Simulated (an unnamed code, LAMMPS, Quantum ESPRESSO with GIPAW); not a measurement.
# Reading the 11B spectrum of a model aluminoborate glass

The model is an aluminoborate glass of 35 atoms, Al2B8Ca2Li4O19, relaxed by DFT. Its 11B parameters were calculated by GIPAW (PBE, shifts against BF3·OEt2), field gradients by PAW.

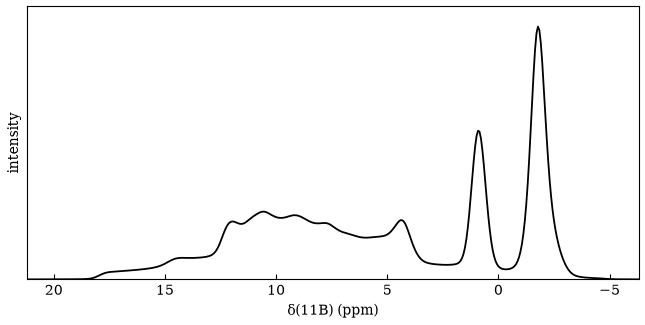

Simulated spectrum: 11B fast MAS, 11.7 T (159.9 MHz), central transition to second order, lines broadened by 0.6 ppm; rigid lattice, with dipolar and J couplings and satellite transitions left out. Well-separated maxima, weaker and overlapping ones left out (ppm: height): 10.6: 0.27, 4.4: 0.23, 0.9: 0.59, -1.8: 1.00.

```tsv
line	δ_iso (ppm)	span on the shift scale (ppm)	|C_Q| (MHz)	η_Q
1	19.1	33.5	2.65	0.33
2	15.5	24.2	2.36	0.35
3	14.7	4.4	2.63	0.02
4	13.0	7.5	2.42	0.10
5	12.9	36.1	2.49	0.37
6	1.2	6.1	0.56	0.54
7	-1.1	10.3	0.87	0.58
8	-1.6	6.0	0.43	0.44
```

Which structural unit stands behind each line?

In the model: B[3]: lines 1, 2, 3, 4, 5; B[4]: lines 6, 7, 8. The classes stand apart in shift or in quadrupolar coupling.

```tsv
atom	surroundings	further	mean bond (Å)	bridge angle (°)	δ_iso (ppm)
B10	B[3]	next 1 Al, 1 B	1.384	135	19.1
B5	B[3]	next 1 Al, 1 B	1.381	138	15.5
B3	B[3]	next 1 Al, 2 B	1.374	144	14.7
B6	B[3]	next 1 Al, 2 B	1.384	142	13.0
B8	B[3]	next 2 B	1.385	147	12.9
B9	B[4]	next 2 Al, 2 B	1.494	133	1.2
B7	B[4]	next 1 Al, 3 B	1.492	131	-1.1
B4	B[4]	next 1 Al, 3 B	1.484	141	-1.6
```

Higher coordination shields B: the mean shift drops by 16 ppm for each further neighbour. Planar BO3 has the far larger coupling (P_Q 2.5 against 0.6 MHz), which broadens its line and pulls it towards the narrow BO4 line, the more so the weaker the magnet. Over the 5 sites of class B[3], δ_iso falls with the mean bridging angle, by 0.48 ppm for each degree (correlation -0.86; few points, so a rough guide). The shares of structural units belong to this one small cell, cooled at 20 K/ps, and are not those of a real glass; strain and the lack of motion tend to raise C_Q of tetrahedral and modifier sites. The cell's shape was held, which leaves principal stresses that differ by up to 7.8 GPa. The response used a single k-point, (¼, ¼, ¼). In tests on three oxide cells of about 25 atoms that left errors of 1 to 3.5 ppm on Si and Al, under 1 ppm on B, Li and H and 5 to 12 ppm on O (r.m.s., against a shifted 2×2×2 mesh); other nuclei were not tested. Spans missed by up to 10 ppm on Si and Al and by tens of ppm on O, so none are given for anions. The reference line of 11B has a scatter of 0.18 ppm.

Wall times in the study that this comes from, which may hold more runs than are used here (Li4Ca2Al2B8O19, 35 atoms), on shared hosts:

| program | run | level | k-mesh | cutoff | hardware | wall time |
| --- | --- | --- | --- | --- | --- | --- |
| unnamed code | cell relaxation | PBE | 1×1×1 | 420 eV | 4 threads of Arm Neoverse V1 | 29 s |
| unnamed code | SCF and fields at the nuclei | PBE | 2×2×2 | 420 eV | 2 threads of Intel Xeon at 2.30GHz | 13 s |

Each time is that of one step. Some steps read the files of earlier runs, which need not all be listed here.

[Logs are printed without paths, hosts, clocks, repeated set-up lines and the standing remarks that a program may print on its own settings, such as how far it seeks lower states.]

[Hosts, paths, dates, database ids (printed as entryN), source tags and the programs' standing remarks are cut or masked in the printed files.]

[Where a shifted k mesh is named, it is that of the shielding runs; field gradients and relaxations by the unnamed code can have run on the unshifted mesh.]

[This study's Quantum ESPRESSO runs used a patched development version (8.0dev).]
